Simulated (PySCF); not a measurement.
# C4H11BOSi: what the fields show

```yaml
atoms:
  - { symbol: B, position_ang: [-2.5769, 0.9346, 0.3837] }
  - { symbol: C, position_ang: [-2.5693, -0.2946, -0.5513] }
  - { symbol: Si, position_ang: [-0.9063, -1.2000, -0.3159] }
  - { symbol: O, position_ang: [0.2110, -0.1400, -0.8175] }
  - { symbol: C, position_ang: [1.5877, -0.2680, -0.8155] }
  - { symbol: C, position_ang: [2.4070, 0.9727, -0.9660] }
  - { symbol: C, position_ang: [2.3616, 0.2561, 0.3547] }
  - { symbol: H, position_ang: [-2.8898, 0.8106, 1.5067] }
  - { symbol: H, position_ang: [-2.2456, 1.9881, -0.0044] }
  - { symbol: H, position_ang: [-2.6630, -0.0568, -1.6091] }
  - { symbol: H, position_ang: [-3.3217, -1.0412, -0.3064] }
  - { symbol: H, position_ang: [-0.6692, -1.6192, 1.0710] }
  - { symbol: H, position_ang: [-0.8746, -2.4088, -1.1543] }
  - { symbol: H, position_ang: [1.9312, -1.1838, -1.2855] }
  - { symbol: H, position_ang: [1.8724, 1.9058, -1.0447] }
  - { symbol: H, position_ang: [3.3099, 0.9252, -1.5550] }
  - { symbol: H, position_ang: [3.2324, -0.2889, 0.6838] }
  - { symbol: H, position_ang: [1.7943, 0.7145, 1.1494] }
```

Geometry: GFN2-xTB.

Method: PBE0/pcSseg-1, SCF density, gas phase, non-relativistic (PySCF).

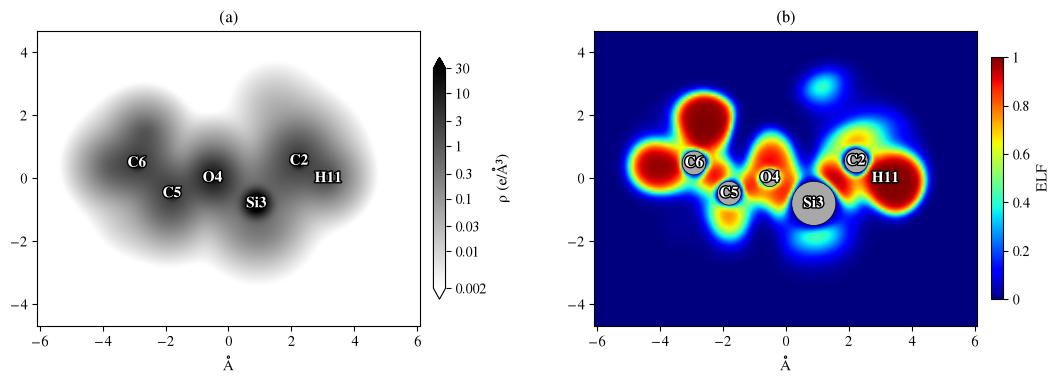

Figure 1. (a) electron density; (b) electron localisation function on the plane of atoms Si3, C2 and H11. Grey discs cover the atomic cores in the ELF map.

Question: What does the map show?

Answer:
- Atoms in the plane: C, Si, O and H.
- C–O (1.38 Å): the density is about 2.1 e/Å³ at the midpoint, with its minimum of 1.8 e/Å³ about 0.5 Å from C; the ELF peaks at about 0.90 between the atoms; a polar covalent bond.
- C–C (1.49 Å): ρ is about 1.7 e/Å³ halfway; the ELF peaks at about 0.90 between the atoms; a covalent bond.
- Si–O (1.62 Å): ρ at the midpoint is about 1.2 e/Å³; the ELF peaks at about 0.85 between the atoms (a short, strongly polar bond).
- C–Si (1.91 Å): the density is about 0.87 e/Å³ at the midpoint; the ELF peaks at about 0.95 between the atoms, as expected for a covalent bond.
- C–H (1.09 Å): ρ at the midpoint is about 1.9 e/Å³; the ELF climbs to about 1 towards the hydrogen, as it does in any bond to H; a covalent bond by its length.
- The ELF also peaks beside O4, away from the bonds: lone-pair regions.

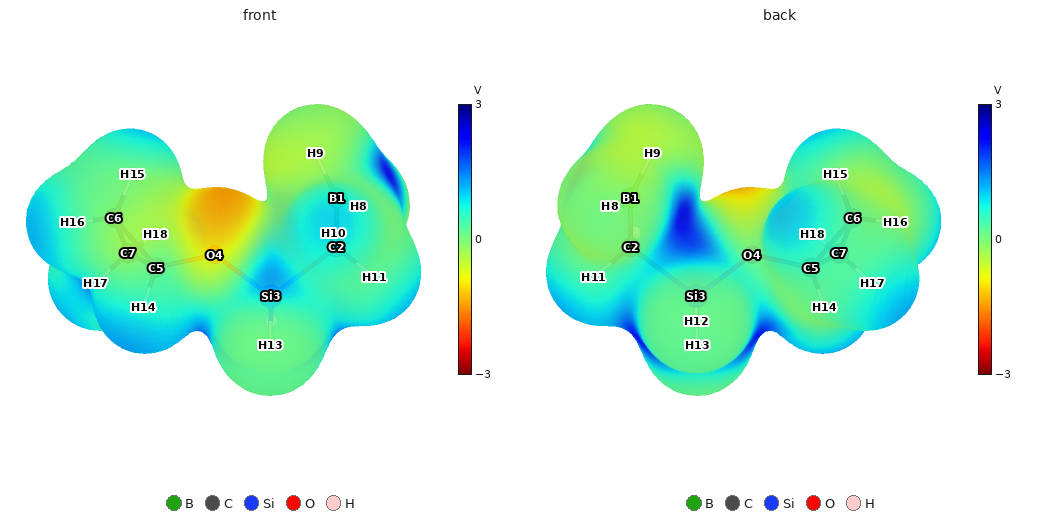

Figure 2. The molecular electrostatic potential painted on the density surface at 0.004 e/bohr³, seen from the front and from behind; red is negative and blue positive.

Question: Which sites attract a positive test charge, and which a negative one?

Answer: A positive charge is drawn to the negative regions and a negative charge to the positive ones. The most negative region (about −1.4 V) lies over O4, the most positive (about +2.2 V) over B1 and Si3. O4 is a likely acceptor of a hydrogen bond.

Question: What dipole moment does the calculation give?

Answer: Its dipole moment is 1.31 D.

Timing: the PBE0/pcSseg-1 NMR shielding run behind this (18 atoms in its input) took 60 s on one thread of Arm Neoverse N1, with a peak memory of 0.82 GiB. The host was shared, so the time is rough.
